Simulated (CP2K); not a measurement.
# C5H12S (tert-butyl methyl sulfide): PM6

What is the energy difference between two shapes of C5H12S (tert-butyl methyl sulfide) at PM6? 

Program for the calculation: CP2K 2026.2.

1 further run of the same task is left out (set aside as unsound or not needed).

### Step 1. The system as given

C5H12S has 18 atoms, charge 0, and is taken as a singlet. As SMILES, `CSC(C)(C)C`. Geometry: relaxed at GFN2-xTB. This is one conformer, not always the lowest.

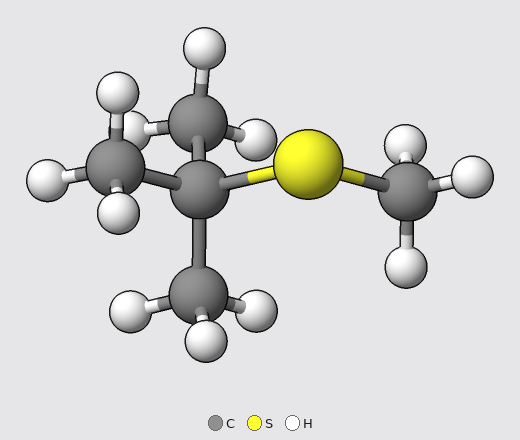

Viewed from a chosen angle; carbon grey, sulfur yellow, hydrogen white.

### Step 2. Energy and forces at PM6

Input file gas.inp:

```
&GLOBAL
   PROJECT_NAME gas
   RUN_TYPE ENERGY_FORCE
   PRINT_LEVEL MEDIUM
&END GLOBAL

&FORCE_EVAL
   METHOD QS
   &DFT
      &QS
         METHOD PM6
         EPS_DEFAULT 1.0E-10
         &SE
            &COULOMB
               CUTOFF [angstrom] 50
               RC_RANGE [angstrom] 0
            &END COULOMB
            &EXCHANGE
               CUTOFF [angstrom] 50
               RC_RANGE [angstrom] 0
            &END EXCHANGE
         &END SE
      &END QS
      &POISSON
         PERIODIC NONE
         POISSON_SOLVER ANALYTIC
      &END POISSON
      &SCF
         SCF_GUESS ATOMIC
         EPS_SCF 1.0E-06
         MAX_SCF 100
         ADDED_MOS 2
         &DIAGONALIZATION
            ALGORITHM STANDARD
         &END DIAGONALIZATION
         &MIXING
            METHOD DIRECT_P_MIXING
            ALPHA 0.4
         &END MIXING
      &END SCF
      &PRINT
         &MOMENTS
            PERIODIC F
            REFERENCE COM
            MAX_MOMENT 1
         &END MOMENTS
         &MO ON
            ENERGIES T
            OCCUPATION_NUMBERS T
            NDIGITS 6
            &EACH
               QS_SCF 0
            &END EACH
            ADD_LAST NUMERIC
         &END MO
         &HIRSHFELD OFF
         &END HIRSHFELD
      &END PRINT
   &END DFT
   &SUBSYS
      &CELL
         ABC 14.6 14.5 14
         PERIODIC NONE
      &END CELL
      &COORD
         UNIT bohr
         C     -2.7218670    -2.9644512    -2.2536307
         S     -2.4584203     0.4352984    -1.8939591
         C      0.2870872     0.8363550     0.2621428
         C      2.6543849    -0.2633333    -0.9480567
         C      0.5477371     3.6910509     0.5673336
         C     -0.2703253    -0.3984677     2.7996482
         H     -1.0271039    -3.7238187    -3.1257771
         H     -3.0797056    -3.8498823    -0.4378495
         H     -4.3281720    -3.2628956    -3.4938579
         H      2.5336503    -2.3099067    -1.0991025
         H      2.9317778     0.5236620    -2.8266145
         H      4.2972372     0.1933568     0.2034668
         H      0.8719007     4.5789009    -1.2572348
         H      2.1276615     4.1296185     1.8086002
         H     -1.1685499     4.4835075     1.3733018
         H     -2.0472915     0.3000318     3.5618314
         H      1.2335754     0.0449566     4.1323019
         H     -0.3835955    -2.4439450     2.6274752
      &END COORD
      &TOPOLOGY
         &CENTER_COORDINATES
         &END CENTER_COORDINATES
      &END TOPOLOGY
   &END SUBSYS
   &PRINT
      &FORCES ON
      &END FORCES
   &END PRINT
&END FORCE_EVAL
```

The run is started by

```sh
$ OMP_NUM_THREADS=1 cp2k.psmp gas.inp > gas.out
```

What it wrote:

```text
CP2K| version string:                                       CP2K version 2026.2
[...]
 GLOBAL| Method name                                                        CP2K
[...]
 GLOBAL| Run type                                                   ENERGY_FORCE
[...]
                             - Atoms:                                         18
[...]
                             - Spherical basis functions:                     41
[...]
 Number of electrons:                                                         38
[...]
     1 P_Mix/Diag. 0.40E+00    0.0     0.85916137       -24.1874923284 -2.42E+01
[...]
    20 DIIS/Diag.  0.24E-06    0.0     0.00000058       -34.9485317691 -3.01E-12
  *** SCF run converged in    20 steps ***
  Core-core repulsion energy [eV]:                           3550.67094173992291
  Core Hamiltonian energy [eV]:                             -1494.48387793932920
  Two-electron integral energy [eV]:                        -6014.36995398472209
  Electronic energy [eV]:                                   -4501.66885493169048
  Total energy [eV]:                                         -950.99791319176734
  Atomic reference energy [eV]:                               949.75852428592407
  Heat of formation [kcal/mol]:                               -28.58098940998946
[...]
 SE_DIPOLE| Moment [Debye]         -1.43824136       1.08762288      -1.07168413
 SE_DIPOLE| Derivative [a.u.]       0.00000000       0.00000000       0.00000000
 ENERGY| Total FORCE_EVAL ( QS ) energy [hartree]            -34.948531769090309
 FORCES| Atomic forces [hartree/bohr]
 FORCES|   Atom     x               y               z               |f|
 FORCES|      1  1.02928813E-03  1.03169814E-02  1.27681719E-03   1.04465210E-02
 FORCES|      2  4.58051978E-03  1.59769976E-03  3.63840312E-03   6.06397421E-03
 FORCES|      3  1.13708897E-03  9.90880570E-04  6.80552173E-04   1.65468030E-03
 FORCES|      4 -7.85265657E-03  2.58996296E-04  1.87115480E-03   8.07666482E-03
 FORCES|      5 -4.61028627E-03 -7.13883021E-03 -3.72894673E-03   9.28023060E-03
 FORCES|      6 -1.93433039E-04  6.15380726E-04 -7.82729194E-03   7.85382766E-03
 FORCES|      7  2.48652579E-03 -4.09889105E-03 -1.37913718E-03   4.98856069E-03
 FORCES|      8 -4.82245294E-04 -4.29035070E-03  2.53068062E-03   5.00439947E-03
 FORCES|      9 -4.82249847E-03 -4.26613876E-03 -3.89259267E-03   7.52387593E-03
 FORCES|     10  2.09159361E-03 -4.32936279E-03 -1.81549050E-03   5.13946999E-03
 FORCES|     11  3.47768146E-03  2.32501872E-04 -5.38907971E-03   6.41798298E-03
 FORCES|     12  5.68895055E-03 -3.24054645E-04  5.05985096E-04   5.72059356E-03
 FORCES|     13  1.67345763E-03  6.03348012E-03 -3.64439661E-03   7.24465109E-03
[...]
```

It took 0.3 s on 1 thread of Arm Neoverse V1, shared host.

### Step 3. The distorted shape at the same level

Input file run.inp:

```
&GLOBAL
 PROJECT run
 RUN_TYPE ENERGY_FORCE
 PRINT_LEVEL MEDIUM
&END GLOBAL

&FORCE_EVAL
 METHOD QUICKSTEP
 &DFT
  CHARGE 0
  MULTIPLICITY 1
  # Quickstep
  &QS
   METHOD PM6
   EPS_DEFAULT 1.0E-10
   &SE
    &COULOMB
     CUTOFF [angstrom] 50
     RC_RANGE [angstrom] 0
    &END COULOMB
    &EXCHANGE
     CUTOFF [angstrom] 50
     RC_RANGE [angstrom] 0
    &END EXCHANGE
   &END SE
  &END QS
  &POISSON
   PERIODIC NONE
   POISSON_SOLVER ANALYTIC
  &END POISSON
  # self-consistent field
  &SCF
   SCF_GUESS ATOMIC
   EPS_SCF 1.0E-06
   MAX_SCF 100
   ADDED_MOS 2
   &DIAGONALIZATION
    ALGORITHM STANDARD
   &END DIAGONALIZATION
   &MIXING
    METHOD DIRECT_P_MIXING
    ALPHA 0.4
   &END MIXING
  &END SCF
  # extra output
  &PRINT
   &MOMENTS
    PERIODIC F
    REFERENCE COM
    MAX_MOMENT 1
   &END MOMENTS
   &MO ON
    ENERGIES T
    OCCUPATION_NUMBERS T
    NDIGITS 6
    &EACH
     QS_SCF 0
    &END EACH
    ADD_LAST NUMERIC
   &END MO
   &HIRSHFELD OFF
   &END HIRSHFELD
  &END PRINT
 &END DFT
 &SUBSYS
  &CELL
   ABC [angstrom] 14.5 14.5 14.1
   PERIODIC NONE
  &END CELL
  &COORD
   UNIT bohr
   C     -2.5415872    -3.0284770    -2.3331919
   S     -2.4699949     0.4187803    -1.8233873
   C      0.1981321     0.9502809     0.1133741
   C      2.7056796    -0.3614782    -0.8862060
   C      0.6160621     3.8422290     0.6264159
   C     -0.4367365    -0.4187444     2.7864749
   H     -1.0588967    -3.5516363    -3.1196468
   H     -3.0155683    -3.8546690    -0.2868548
   H     -4.3053498    -3.0290023    -3.5408120
   H      2.4022331    -2.3758657    -1.2146593
   H      2.8228597     0.4411320    -2.9059755
   H      4.2823688     0.1950027     0.3070351
   H      0.8308427     4.6549567    -1.3182219
   H      2.1028664     4.2176079     1.7934200
   H     -1.2110574     4.5985068     1.2978356
   H     -2.2586800     0.4508527     3.5177063
   H      1.2367955    -0.0072301     4.1909930
   H     -0.4497019    -2.7132537     2.5336768
  &END COORD
  &TOPOLOGY
   &CENTER_COORDINATES
   &END CENTER_COORDINATES
  &END TOPOLOGY
 &END SUBSYS
 # extra output
 &PRINT
  &FORCES ON
  &END FORCES
 &END PRINT
&END FORCE_EVAL
```

The run is started by

```sh
$ OMP_NUM_THREADS=1 cp2k.psmp run.inp > run.out
```

What it wrote:

```text
CP2K| version string:                                       CP2K version 2026.2
[...]
 GLOBAL| Method name                                                        CP2K
[...]
 GLOBAL| Run type                                                   ENERGY_FORCE
[...]
                             - Atoms:                                         18
[...]
                             - Spherical basis functions:                     41
[...]
 Number of electrons:                                                         38
[...]
     1 P_Mix/Diag. 0.40E+00    0.0     0.86963923       -24.3837267552 -2.44E+01
[...]
    22 DIIS/Diag.  0.19E-06    0.0     0.00000072       -34.8900129489 -1.44E-12
  *** SCF run converged in    22 steps ***
  Core-core repulsion energy [eV]:                           3518.36784950485753
  Core Hamiltonian energy [eV]:                             -1488.57307216325080
  Two-electron integral energy [eV]:                        -5958.40062490689252
  Electronic energy [eV]:                                   -4467.77338461669660
  Total energy [eV]:                                         -949.40553511183907
  Atomic reference energy [eV]:                               949.75852428592407
  Heat of formation [kcal/mol]:                                 8.14012437806953
[...]
 SE_DIPOLE| Moment [Debye]         -0.73435067       0.95742279      -0.62962671
 SE_DIPOLE| Derivative [a.u.]       0.00000000       0.00000000       0.00000000
 ENERGY| Total FORCE_EVAL ( QS ) energy [hartree]            -34.890012948867223
 FORCES| Atomic forces [hartree/bohr]
 FORCES|   Atom     x               y               z               |f|
 FORCES|      1 -9.51097157E-02  4.29057409E-02  6.94462458E-02   1.25337710E-01
 FORCES|      2 -9.95130967E-03  6.54818934E-03 -1.41393592E-02   1.84886134E-02
 FORCES|      3  4.38036582E-02 -2.82659068E-02  7.42085614E-02   9.06897598E-02
 FORCES|      4 -4.57773418E-02  3.51069806E-02 -2.90299072E-02   6.45817360E-02
 FORCES|      5 -4.81956719E-02 -3.64103002E-02 -5.35784019E-02   8.07414262E-02
 FORCES|      6  2.35482740E-02 -8.84897593E-03 -1.51734413E-02   2.93778642E-02
 FORCES|      7  6.90920391E-02 -3.82053708E-02 -3.71082408E-02   8.72375020E-02
 FORCES|      8  1.03163215E-02  5.64169746E-03 -4.09160416E-02   4.25720296E-02
 FORCES|      9  1.05037981E-02 -1.52269691E-02  5.40172352E-03   1.92709361E-02
 FORCES|     10  7.38156443E-03  6.87643154E-04  8.91883361E-03   1.15976696E-02
 FORCES|     11  1.26713637E-02 -8.45032920E-03  2.05952478E-02   2.56151469E-02
 FORCES|     12  9.11371343E-04 -6.70803083E-03 -4.38967317E-03   8.06830254E-03
 FORCES|     13  6.04893077E-03  5.61877915E-03  1.13524960E-02   1.40370727E-02
[...]
```

Wall time 0.3 s (1 thread of Arm Neoverse V1, shared host).

### Step 4. Outcome

At PM6:

| quantity | value |
| --- | --- |
| first shape: total energy | -34.94853 Eh |
| first shape: dipole moment | 2.10 D |
| first shape: HOMO energy | -8.50 eV |
| first shape: LUMO energy | 0.88 eV |
| first shape: HOMO–LUMO gap | 9.38 eV |
| first shape: heat of formation at this unrelaxed shape | -28.6 kcal/mol |
| first shape: largest force on an atom | 0.537 eV/Å |
| distorted shape: total energy | -34.89001 Eh |
| distorted shape: dipole moment | 1.36 D |
| distorted shape: HOMO energy | -8.57 eV |
| distorted shape: LUMO energy | 0.63 eV |
| distorted shape: HOMO–LUMO gap | 9.21 eV |
| distorted shape: heat of formation at this unrelaxed shape | 8.1 kcal/mol |
| distorted shape: largest force on an atom | 6.445 eV/Å |
| energy change with the atoms displaced | 1.592 eV |

**Reading.** With the atoms displaced the energy rises by 1.59 eV (154 kJ/mol). The first shape isn't relaxed at this level, so the change isn't measured from a minimum. The largest force (first shape) is 0.54 eV/Å: the shape isn't a stationary point for this species at this level.
